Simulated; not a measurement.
# NbNi2N3: a trial structure relaxed

Where does NbNi2N3 go from the start given, MAX phase (312) type (P6_3/mmc, No. 194)?

Program: an electronic-structure code. Level of theory: DFT PBE, scalar-relativistic, plane waves, PAW. These are calculated values, not measurements.

### 1 The system as given

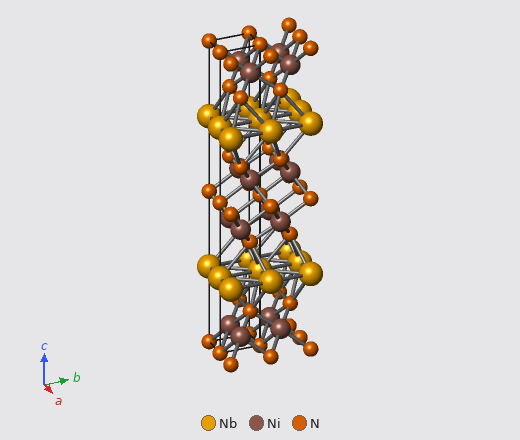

Start, viewed slightly off an axis; niobium amber, nickel brown, nitrogen orange. 2×2×1 cells are drawn. Atoms on the faces are drawn again on the opposite ones.

Structure file:

```cif
data_structure
_symmetry_space_group_name_H-M 'P6_3/mmc'
_symmetry_Int_Tables_number 194
_cell_length_a 2.8127
_cell_length_b 2.8127
_cell_length_c 16.2165
_cell_angle_alpha 90.000
_cell_angle_beta 90.000
_cell_angle_gamma 120.000
_cell_volume 111.10
loop_
_atom_site_label
_atom_site_type_symbol
_atom_site_symmetry_multiplicity
_atom_site_Wyckoff_symbol
_atom_site_fract_x
_atom_site_fract_y
_atom_site_fract_z
_atom_site_occupancy
Nb1 Nb 2 b 0.00000 0.00000 0.25000 1
Ni1 Ni 4 f 0.33333 0.66667 0.92800 1
N1 N 2 a 0.00000 0.00000 0.50000 1
N2 N 4 f 0.33333 0.66667 0.36500 1
```

### 2 Probe: one point at the start

Contents of input.yaml:

```yaml
crystal:
  lattice:
    - [2.8126885656, 0.0, 0.0]
    - [-1.4063442828, 2.4358597507, 0.0]
    - [0.0, 0.0, 16.2164780494]
  atoms:
    - { symbol: Nb, position: [0.0, 0.0, 0.25] }
    - { symbol: Nb, position: [0.0, 0.0, 0.75] }
    - { symbol: Ni, position: [0.3333333333, 0.6666666667, 0.928], spin: 2.0 }
    - { symbol: Ni, position: [0.6666666667, 0.3333333333, 0.428], spin: 2.0 }
    - { symbol: Ni, position: [0.6666666667, 0.3333333333, 0.072], spin: 2.0 }
    - { symbol: Ni, position: [0.3333333333, 0.6666666667, 0.572], spin: 2.0 }
    - { symbol: "N", position: [0.0, 0.0, 0.5] }
    - { symbol: "N", position: [0.0, 0.0, 0.0] }
    - { symbol: "N", position: [0.3333333333, 0.6666666667, 0.365] }
    - { symbol: "N", position: [0.6666666667, 0.3333333333, 0.865] }
    - { symbol: "N", position: [0.6666666667, 0.3333333333, 0.635] }
    - { symbol: "N", position: [0.3333333333, 0.6666666667, 0.135] }
basis:
  ecutwfc: 420
kpoints:
  mp_grid: { grid: [6, 6, 1] }
hamiltonian:
  xc: pbe
scf:
  occupations: { method: gaussian, width: 0.1 }
  lower_state_search: "off"
output:
  forces: true
  stress: true
  eigenvalues: true
  populations: true
magnetization:
  spin_polarized: true
```

Run with:

```console
> dft run input.yaml --threads 1 --pin off --max-ram 2560MiB --backend cpu --events-out ev --progress --plain --runs-dir out
```

Log, shortened:

```text
Warning: RAYON_NUM_THREADS=1 ignored (pool sized by the plan → 1); use --threads N
[...]
Pseudopotentials: kind: paw
Pseudopotential: Nb, paw, valence charge 13, recommended cutoff 420 eV (normal), Nb.paw
Pseudopotential: Ni, paw, valence charge 18, recommended cutoff 420 eV (normal), Ni.paw
Pseudopotential: N, paw, valence charge 5, recommended cutoff 420 eV (normal), N.paw
Functional definition: PBE
[...]
Crystal: 12 atoms, lattice volume = 111.104 Å³
Basis set: ecut = 420 eV, 2203 PW (Γ), exchange–correlation on 40×40×240 points (8 copies of the dense FFT grid, shifted against one another)
Bands: 82, of which v1, the nominal top of the filled ones, is band 64 counted from 1 (63 counted from 0)
Symmetry: 24 space group operations
Space group: P63/mmc (ITA 194), of the structure as read, at distance tolerance 4.8e-5 Å
[...]
WARN: the starting moments were not kept: the SCF closed with an absolute magnetisation of 1.9e-5 μB, where they sum to 8 μB in size (4 sites). That is at most 0.1 of that sum. Measured as dr2_m measures the in/out step, that magnetisation stands 1.5e-10 eV from none, at or under the [...]
  atom   6  Ni     0.00000000    -0.00000000     0.09384346
  atom   7  N      0.00000000    -0.00000000     0.00000000
  atom   8  N     -0.00000000    -0.00000000     0.00000000
[...]
--- Stress (GPa, compression-positive) ---
       17.645403       0.000000       0.000000
       -0.000000      17.645403       0.000000
        0.000000       0.000000     -18.952433
  P = ⅓ Tr σ = 5.4461 GPa (54.461 kbar)
--- Band table (eV; the first three rows and the last of 14) ---
[...]
--- Löwdin populations: 12 sites ---
  site symbol       q [e]    m [muB]
     0     Nb     12.4265     0.0000
     1     Nb     12.4265     0.0000
     2     Ni     16.9771     0.0000
     3     Ni     16.9771     0.0000
     4     Ni     16.9771     0.0000
     5     Ni     16.9771     0.0000
     6      N      5.8914     0.0000
     7      N      5.8914     0.0000
     8      N      5.7414     0.0000
     9      N      5.7414     0.0000
    10      N      5.7414     0.0000
    11      N      5.7414     0.0000
  spilling = 0.003830 (of n_electrons = 128.000000)
```

Wall time 17 s (1 thread of Arm Neoverse V2, shared host); peak memory 0.46 GiB.

Per atom:

```
atom  Löwdin electrons
 Nb1             12.43
 Nb2             12.43
 Ni3             16.98
 Ni4             16.98
 Ni5             16.98
 Ni6             16.98
  N7              5.89
  N8              5.89
  N9              5.74
 N10              5.74
 N11              5.74
 N12              5.74
```

The Löwdin counts miss 0.49 of the 128 electrons, which the atomic orbitals do not span, so they are no charges.

From the probe: pressure 5.4 GPa, largest force 3.17 eV/Å, gap on this mesh none (metal). Stress or forces are large, so a loose relaxation on a coarse mesh comes first.

### 3 Coarse relaxation

input.yaml: that of step 2 with these lines changed.

```diff
@@ -8,6 +8,6 @@
     - { symbol: Nb, position: [0.0, 0.0, 0.75] }
-    - { symbol: Ni, position: [0.3333333333, 0.6666666667, 0.928], spin: 2.0 }
-    - { symbol: Ni, position: [0.6666666667, 0.3333333333, 0.428], spin: 2.0 }
-    - { symbol: Ni, position: [0.6666666667, 0.3333333333, 0.072], spin: 2.0 }
-    - { symbol: Ni, position: [0.3333333333, 0.6666666667, 0.572], spin: 2.0 }
+    - { symbol: Ni, position: [0.3333333333, 0.6666666667, 0.928] }
+    - { symbol: Ni, position: [0.6666666667, 0.3333333333, 0.428] }
+    - { symbol: Ni, position: [0.6666666667, 0.3333333333, 0.072] }
+    - { symbol: Ni, position: [0.3333333333, 0.6666666667, 0.572] }
     - { symbol: "N", position: [0.0, 0.0, 0.5] }
@@ -31,4 +31,6 @@
   eigenvalues: true
-  populations: true
-magnetization:
-  spin_polarized: true
+relax:
+  adjacent_minimum: "off"
+  f_tol: 0.04
+  max_steps: 70
+  cell: { stress_tol: 0.4 }
```

Run with:

```console
> dft run input.yaml --threads 1 --pin off --max-ram 2560MiB --backend cpu --events-out ev --progress --plain --runs-dir out
```

Log:

```text
Warning: RAYON_NUM_THREADS=1 ignored (pool sized by the plan → 1); use --threads N
Engine: dft, aarch64-unknown-linux-gnu
[... 5 set-up lines as earlier in the session ...]
  parameter kappa = 0.804
  parameter beta = 0.06672455060314922
  exchange = pbe_x(kappa = kappa, mu = beta*pi^2/3)
  correlation = pbe_c(beta = beta)
Crystal: 12 atoms, lattice volume = 111.104 Å³
Basis set: ecut = 420 eV, 2203 PW (Γ), exchange–correlation on 40×40×240 points (8 copies of the dense FFT grid, shifted against one another)
Bands: 77, of which v1, the nominal top of the filled ones, is band 64 counted from 1 (63 counted from 0)
[... 2 set-up lines as earlier in the session ...]
k-points: 7 of 36
Non-local potential: Nb, projectors of the file, l = 0: 3, l = 1: 2, l = 2: 2, l = 3: 1
Non-local potential: Ni, projectors of the file, l = 0: 3, l = 1: 2, l = 2: 3, l = 3: 1
Non-local potential: N, projectors of the file, l = 0: 2, l = 1: 2, l = 2: 1
PAW form: soft (Blöchl's): semilocal exchange-correlation on the pseudo side does not see the compensation charge
PAW one-centre angular grid: Nb, 590 points (default); XC on 64 Gauss nodes
PAW one-centre angular grid: Ni, 590 points (default); XC on 64 Gauss nodes
PAW one-centre angular grid: N, 110 points (default); XC on 64 Gauss nodes
Initial density: superposition of atomic densities (neutral atoms: chi_scale 0, normalization atom), corrected by the library's trained network
Initial wavefunctions: pseudopotential atomic-orbital guess
Functional: x = pbe(κ = 0.804, μ = 0.2195149727645171), c = pbe(β = 0.06672455060314922)
SCF iter   1: F=—  HF=-34761.480068 eV  |F-HF|=—  |Δ(HF+E_count)|=         —  Δρ=2.21e-2  dr2=1.50e0  ethr=1.77e-3  ⟨swp⟩=6.0  Hψ=1878  notcnv=0
preconditioner: auto → Kerker (q_TF=auto, 2.793 Å⁻¹)  [metal: Δε(μ)=0.094 eV  Ē_g=10.524 eV  σ=0.100 eV  W_gap=0.49  n_scr=44 (ndim 8)  ℏωp=33.8 eV  f_vac=0.000  D(μ)=7.68/eV (n_scr^D=96)]
SCF iter   2: F=—  HF=-34761.436342 eV  |F-HF|=—  |Δ(HF+E_count)|=   4.37e-2  Δρ=9.71e-3  dr2=4.50e-1  ethr=1.17e-3  ⟨swp⟩=2.0  Hψ=663  notcnv=0  defer=5
SCF iter   3: F=—  HF=-34761.413951 eV  |F-HF|=—  |Δ(HF+E_count)|=   2.24e-2  Δρ=2.86e-3  dr2=3.78e-2  ethr=3.52e-4  ⟨swp⟩=1.7  Hψ=526  notcnv=0  defer=7
SCF iter   4: F=—  HF=-34761.412106 eV  |F-HF|=—  |Δ(HF+E_count)|=   1.85e-3  Δρ=1.36e-3  dr2=1.38e-3  ethr=2.96e-5  ⟨swp⟩=1.7  Hψ=512  notcnv=0  defer=7
SCF iter   5: F=—  HF=-34761.411864 eV  |F-HF|=—  |Δ(HF+E_count)|=   2.41e-4  Δρ=4.48e-4  dr2=4.66e-4  ethr=1.08e-6  ⟨swp⟩=2.0  Hψ=736  notcnv=0  defer=7
SCF iter   6: F=—  HF=-34761.411858 eV  |F-HF|=—  |Δ(HF+E_count)|=   5.96e-6  Δρ=9.90e-5  dr2=2.59e-5  ethr=3.64e-7  ⟨swp⟩=1.1  Hψ=508  notcnv=0  defer=7
SCF iter   7: F=—  HF=-34761.411855 eV  |F-HF|=—  |Δ(HF+E_count)|=   2.81e-6  Δρ=3.81e-5  dr2=1.34e-6  ethr=2.02e-8  ⟨swp⟩=2.4  Hψ=873  notcnv=0  defer=25
SCF iter   8: F=—  HF=-34761.411855 eV  |F-HF|=—  |Δ(HF+E_count)|=   8.37e-8  Δρ=1.19e-5  dr2=1.88e-7  ethr=1.05e-9  ⟨swp⟩=2.4  Hψ=877  notcnv=0  defer=25
SCF iter   9: F=-34761.411855 eV  HF=-34761.411855 eV  |F-HF|=3.20e-10  |Δ(HF+E_count)|=   2.26e-9  Δρ=2.09e-6  dr2=4.14e-9  ethr=7.81e-11  ⟨swp⟩=8.1  Hψ=2012  notcnv=0
SCF 1 converged in 9 iterations: F = -34761.411855 eV  dr2 = 4.14e-9
relax step   1: F+E_penalty+E_count = -34761.41185530 eV  Δ(F+E_penalty+E_count) = +0.000e0 eV  max|allowed force component| = 3.170e0 eV/Å  Δτ_max = 0.0000 Å  P = +5.446 GPa  Ω = 111.104 Å³  (9 SCF iters, dr2 threshold 1.00e-7 eV, accepted)
[... from here on, the SCF cycles and remarks between the steps are left out ...]
relax step   2: F+E_penalty+E_count = -34763.72737596 eV  Δ(F+E_penalty+E_count) = -2.316e0 eV  max|allowed force component| = 3.120e0 eV/Å  Δτ_max = 0.1115 Å  P = +5.551 GPa  Ω = 108.793 Å³  energy of the carried Pulay correction = +8.112e-3 eV  (8 SCF iters, dr2 threshold 1.20e-6 eV, accepted)
relax step   3: F+E_penalty+E_count = -34766.01174805 eV  Δ(F+E_penalty+E_count) = -2.284e0 eV  max|allowed force component| = 1.308e0 eV/Å  Δτ_max = 0.1811 Å  P = +4.879 GPa  Ω = 108.217 Å³  energy of the carried Pulay correction = +1.016e-2 eV  (10 SCF iters, dr2 threshold 1.20e-6 eV, accepted)
relax step   4: F+E_penalty+E_count = -34766.32235645 eV  Δ(F+E_penalty+E_count) = -3.106e-1 eV  max|allowed force component| = 1.529e-1 eV/Å  Δτ_max = 0.1136 Å  P = -0.496 GPa  Ω = 111.676 Å³  energy of the carried Pulay correction = -1.981e-3 eV  (10 SCF iters, dr2 threshold 1.20e-6 eV, accepted)
relax step   5: F+E_penalty+E_count = -34766.33387368 eV  Δ(F+E_penalty+E_count) = -1.152e-2 eV  max|allowed force component| = 1.110e-1 eV/Å  Δτ_max = 0.0064 Å  P = +0.071 GPa  Ω = 111.475 Å³  energy of the carried Pulay correction = -1.285e-3 eV  (7 SCF iters, dr2 threshold 1.20e-6 eV, accepted)
relax step   6: F+E_penalty+E_count = -34766.33590610 eV  Δ(F+E_penalty+E_count) = -2.032e-3 eV  max|allowed force component| = 1.928e-2 eV/Å  Δτ_max = 0.0158 Å  P = -0.236 GPa  Ω = 111.631 Å³  energy of the carried Pulay correction = -1.825e-3 eV  (7 SCF iters, dr2 threshold 7.70e-7 eV, accepted)
relax step   7: F+E_penalty+E_count = -34766.37087438 eV  Δ(F+E_penalty+E_count) = -3.497e-2 eV  max|allowed force component| = 1.956e-2 eV/Å  Δτ_max = 0.0000 Å  P = +0.147 GPa  Ω = 111.631 Å³  stress off target by 4.52e-1 GPa  SCF on the basis re-selected at this cell (its energy is not comparable with the rows above)  (6 SCF iters)
relax step   8: F+E_penalty+E_count = -34766.37157904 eV  Δ(F+E_penalty+E_count) = -7.047e-4 eV  max|allowed force component| = 2.022e-3 eV/Å  Δτ_max = 0.0026 Å  P = +0.040 GPa  Ω = 111.681 Å³  energy of the carried Pulay correction = -1.726e-4 eV  (6 SCF iters, dr2 threshold 5.11e-7 eV, accepted)
relax step   9: F+E_penalty+E_count = -34766.37147053 eV  Δ(F+E_penalty+E_count) = +1.085e-4 eV  max|allowed force component| = 2.148e-3 eV/Å  Δτ_max = 0.0000 Å  P = +0.041 GPa  Ω = 111.681 Å³  stress off target by 5.19e-2 GPa  SCF on the basis re-selected at this cell (its energy is not comparable with the rows above)  (6 SCF iters)
basis re-selected at this cell: Δ(F+E_penalty+E_count) = +1.085e-4 eV, ΔP = +0.000 GPa vs the last step (what re-selecting the basis moved, of the pressure what is left beyond the Pulay correction that the steps carried, after the strain that the cell walked since its last selection, with what the two solves' SCF thresholds leave and, on support functions, any second-order correction that the steps lacked; it is no measure of the basis error at this ecutwfc). This SCF's stress stands 5.19e-2 GPa from its target on what of the cell is left free (relax.cell.stress_tol is 4.00e-1 GPa) and its largest allowed force component is 2.15e-3 eV/Å (relax.f_tol is 4.00e-2 eV/Å): within both
SCF converged after 6 iterations
Free energy (F): -34766.371471 eV
Harris-Foulkes:  -34766.371471 eV  (|F-HF|=1.46e-11)
Internal energy: -34766.276956 eV  (E = F + TS)
E sigma→0 (E₀):  -34766.324213 eV
Entropy (-TS):   -0.094514 eV (-7.876 meV/atom)
Fermi energy:    17.082912 eV
--- Per-component energies (eV) ---
  E_band       = -1187.503696
  E_kinetic    = 2689.050126
  E_local      = -18240.927781  (includes V_loc(G=0)·N_el)
  E_nonlocal   = 3065.369705
  E_hartree    = 7524.143098
  E_xc         = -1048.104658
  E_vxc        = -1318.551511  (∫ρ·V_xc dr)
  E_paw        = -13429.104951  (= ΣΔE_a)
  E_vpaw       = -2430.733402  (= ΣTr[D̂ρ^β])
  E_aug_tail   = 0.002888  (compensation charges beyond the density's cutoff)
  E_ewald      = -15326.705383
  E_smearing   = -0.094514  (= −TS)
  E_closure    = 0.000000  (closes the sum)
  Σ components = -34766.371471   (vs F -34766.371471, Δ=0.00e0)
--- Forces (eV/Å), atoms counted from 1 ---
  atom   1  Nb    -0.00000000     0.00000000    -0.00000000
  atom   2  Nb    -0.00000000    -0.00000000     0.00000000
  atom   3  Ni     0.00000000    -0.00000000    -0.00077067
  atom   4  Ni     0.00000000     0.00000000    -0.00077067
  atom   5  Ni    -0.00000000     0.00000000     0.00077067
  atom   6  Ni     0.00000000    -0.00000000     0.00077067
  atom   7  N     -0.00000000     0.00000000     0.00000000
  atom   8  N     -0.00000000     0.00000000     0.00000000
  atom   9  N     -0.00000000     0.00000000     0.00214776
  atom  10  N      0.00000000    -0.00000000     0.00214776
  atom  11  N      0.00000000    -0.00000000    -0.00214776
  atom  12  N      0.00000000     0.00000000    -0.00214776
  max |Σ_I F_I| component: 4.28e-17 eV/Å
--- Stress (GPa, compression-positive) ---
        0.051934       0.000000      -0.000000
        0.000000       0.051934      -0.000000
       -0.000000      -0.000000       0.017717
  P = ⅓ Tr σ = 0.0405 GPa (0.405 kbar)
--- Band table (eV; the first three rows and the last of 7) ---
  k-point 0: bands = ["-86.6855", "-86.6854", "-86.6827", "-86.6827", "-47.0989", "-47.0989", "-47.0989", "-47.0989", "-47.0946", "-47.0946", "-47.0945", "-47.0945", "-47.0594", "-47.0593", "-47.0341", "-47.0340", "-38.1722", "-38.1722", "-14.4904", "-14.4903", "-13.7634", "-13.7634", "-13.7634", "-13.7634", "0.0898", "0.5160", "0.7867", "1.8298", "2.2206", "2.9674", "9.0126", "10.3537", "10.5544", "11.9721", "11.9721", "12.1344", "12.1344", "12.6717", "12.6717", "13.0406", "13.2367", "13.2367", "13.4387", "13.8507", "13.8507", "14.6428", "14.6428", "14.6868", "14.6868", "14.7271", "14.8284", "14.8284", "15.2514", "15.2514", "15.2999", "15.2999", "15.4486", "15.4486", "15.6574", "15.9157", "16.0936", "16.0936", "16.1332", "16.2919", "17.9989", "18.1857", "18.1857", "18.3324", "18.3324", "18.3404", "20.4537", "20.4537", "20.6032", "20.6032", "20.7996", "20.7996", "21.0212"]
[... 3 lines left out ...]
--- Relaxed structure (7 steps of the walk, 7 accepted, 2 SCFs on fresh bases) ---
  F+E_penalty+E_count = -34766.37147053 eV   max|allowed force component| = 2.148e-3 eV/Å   (the final SCF, on the basis selected at the relaxed cell)
  cell:  # Å, volume = 111.6810 Å³
    - [2.971953396008174, 0.0, 0.0]
    - [-1.485976698004087, 2.5737871398065124, 0.0]
    - [0.0, 0.0, 14.60040183861348]
  atoms:
    - { symbol: Nb, position: [-1.316488008573928e-33, -3.443476637243161e-33, 0.25] }
    - { symbol: Nb, position: [2.4767741221227618e-33, 3.777858726389472e-33, 0.75] }
    - { symbol: Ni, position: [0.3333333333333333, 0.6666666666666666, 0.922882381261379] }
    - { symbol: Ni, position: [0.6666666666666666, 0.3333333333333333, 0.42288238126137906] }
    - { symbol: Ni, position: [0.6666666666666666, 0.3333333333333333, 0.07711761873862098] }
    - { symbol: Ni, position: [0.3333333333333333, 0.6666666666666666, 0.577117618738621] }
    - { symbol: N, position: [1.9571354903326256e-34, -8.236012047938688e-36, 0.5] }
    - { symbol: N, position: [1.7710966841280413e-34, -1.9766428915052835e-35, 3.476618831629239e-19] }
    - { symbol: N, position: [0.3333333333333333, 0.6666666666666666, 0.33991053691619494] }
    - { symbol: N, position: [0.6666666666666666, 0.3333333333333333, 0.8399105369161949] }
    - { symbol: N, position: [0.6666666666666666, 0.3333333333333333, 0.6600894630838051] }
    - { symbol: N, position: [0.3333333333333333, 0.6666666666666666, 0.16008946308380514] }
```

Run time: 39 s. Hardware: 1 thread of Arm Neoverse V2, shared host; peak memory 0.42 GiB.

Relaxation path:

```csv
step,energy from step 1 (eV/cell),largest force component (eV/Å),pressure (GPa),volume (Å³)
1,0.0000,3.1702,5.45,111.10
2,-2.3155,3.1200,5.55,108.79
3,-4.5999,1.3079,4.88,108.22
4,-4.9105,0.1529,-0.50,111.68
5,-4.9220,0.1110,0.07,111.47
6,-4.9241,0.0193,-0.24,111.63
7,-4.9590,0.0196,0.15,111.63
8,-4.9597,0.0020,0.04,111.68
9,-4.9596,0.0021,0.04,111.68
```

Step 1 is the start. Steps 7, 9 each repeat the geometry before them on a plane-wave basis chosen anew, so the energy can jump there without any move.

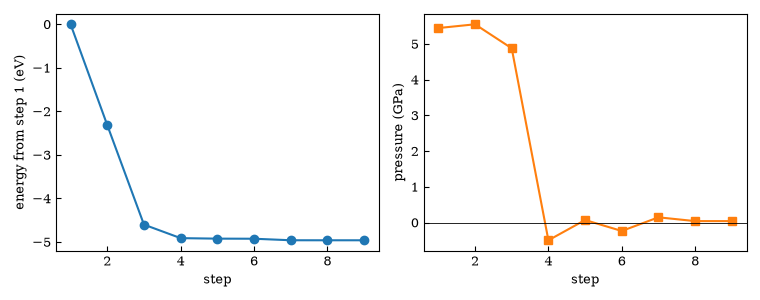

Energy and pressure along the relaxation.

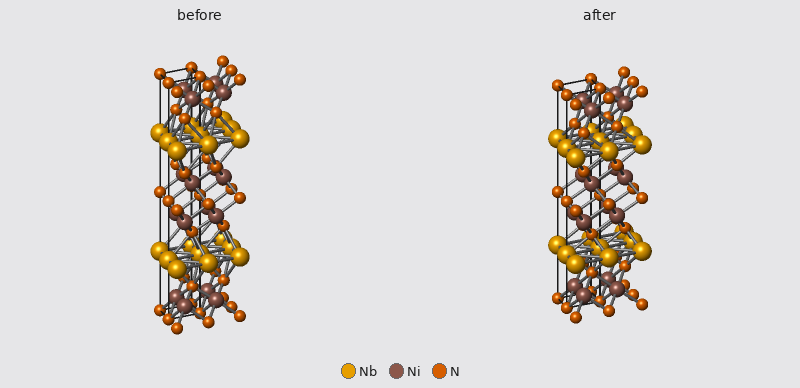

Before and after, at one scale.

|  | before | after | change |
| --- | --- | --- | --- |
| a (Å) | 2.813 | 2.972 | +5.7 % |
| b (Å) | 2.813 | 2.972 | +5.7 % |
| c (Å) | 16.216 | 14.600 | -10.0 % |
| volume (Å³/atom) | 9.26 | 9.31 | +0.5 % |
| shortest distance (Å) | 1.919 | 2.052 | +7.0 % |
| space group (0.01 Å) | P6_3/mmc | P6_3/mmc | same |

The run keeps the 24 symmetry operations of the start, so it could not have lowered the symmetry.

[end of part 1 of 3]
